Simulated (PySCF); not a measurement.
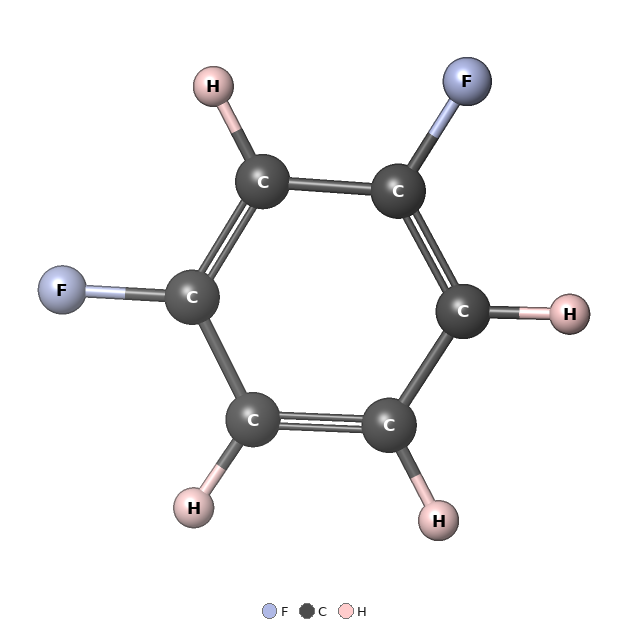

All atoms lie in one plane, which faces the viewer. Computed geometry: PBE0-D3(BJ)/def2-SVP optimisation. No frequency run is at hand to confirm it as a minimum.

**List the symmetry elements and name the point group.**

It has 1 C2 axis and 2 mirror planes, so the point group is C2v. The group has 4 operations. The geometry is achiral, and symmetry allows a dipole moment.

Run time: the PBE0-D3(BJ)/def2-SVP geometry optimisation behind this (12 atoms in its input) needed 55 s of wall time on one thread of Intel Xeon Platinum 8488C, with a peak memory of 0.52 GiB. The host was shared, so the time is rough.
